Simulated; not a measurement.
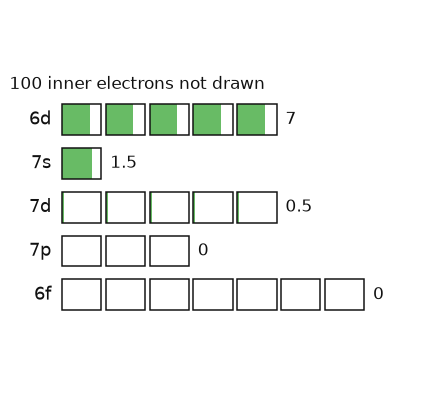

**Figure 1.** The outer shells as the input fills them: a box for each of the 2l + 1 orbitals, shaded by the share of the shell that is filled, with the electron count at the right.

## Atomic calculation, with input and output: Mt

System: Mt, configuration [Rn] 5f14 6d7 7s1.5 7d0.5 7p0 6f0.
Method: scalar-relativistic Kohn-Sham, exchange-only r2SCAN, spin-polarised, spherical densities, finite nucleus (a radial solver).

### Input
```
Z 109
configuration [Rn] 5f14 6d7 7s1.5 7d0.5 7p0 6f0
relativity scalar-relativistic
functional r2scan,
spin polarised
nucleus finite rms 6.0196 fm
c 137.035999084
```

Energies in input and log are in hartree, lengths in bohr (the nuclear radius in fm).

The run was one of a batch that the task file lists, launched with:
```bash
python <driver script> task.json out
```

### The program's output
```
1s      1   1.0000       -6565.41770234
2s      1   1.0000       -1320.29866796
2p      1   3.0000       -1011.10742330
3s      1   1.0000        -351.74211638
3p      1   3.0000        -268.70113120
3d      1   5.0000        -215.12715110
4s      1   1.0000         -99.13308956
4p      1   3.0000         -72.17066539
4d      1   5.0000         -51.66807224
4f      1   7.0000         -32.22062450
5s      1   1.0000         -24.93232745
5p      1   3.0000         -16.11723961
5d      1   5.0000          -8.74222620
5f      1   7.0000          -1.94847267
6s      1   1.0000          -4.27515627
6p      1   3.0000          -2.02409282
6d      1   5.0000          -0.34494215
7s      1   1.0000          -0.41636435
7d      1   0.5000          -0.00916309
7p      1   0.0000          -0.34535944
6f      1   0.0000          -0.03444364
1s      2   1.0000       -6565.41777281
2s      2   1.0000       -1320.29381534
2p      2   3.0000       -1011.10308397
3s      2   1.0000        -351.74140423
3p      2   3.0000        -268.70030873
3d      2   5.0000        -215.12436255
4s      2   1.0000         -99.12972887
4p      2   3.0000         -72.16826404
4d      2   5.0000         -51.66473714
4f      2   7.0000         -32.21715687
5s      2   1.0000         -24.92215680
5p      2   3.0000         -16.10892340
5d      2   5.0000          -8.73484568
5f      2   7.0000          -1.93246464
6s      2   1.0000          -4.24125192
6p      2   3.0000          -1.94745654
6d      2   2.0000          -0.23563032
7s      2   0.5000          -0.31379399
7d      2   0.0000          -0.08556092
7p      2   0.0000          -0.34535944
6f      2   0.0000          -0.03444364
Etot -43587.615486865645
Ekin 56390.83237241534
Encl -114998.49809632552
Eh 15660.061242982027
Exc -640.011005937482
err 0.0006453798555902302
it 170
```

### Outcome

- outcome: not converged
- total energy: −43587.6155 hartree
- kinetic energy: 56390.8324 hartree
- electron–nucleus energy: −114998.4981 hartree
- Hartree energy: 15660.0612 hartree
- exchange–correlation energy: −640.011006 hartree
- SCF iterations: 170
- hardware: 1 thread of Intel Xeon @ 2.90GHz, 163 GiB of memory available, shared host
- wall time: 3.9 s

### Diagnosis

The run did not meet its convergence test in 170 iterations, so its last values are not results.
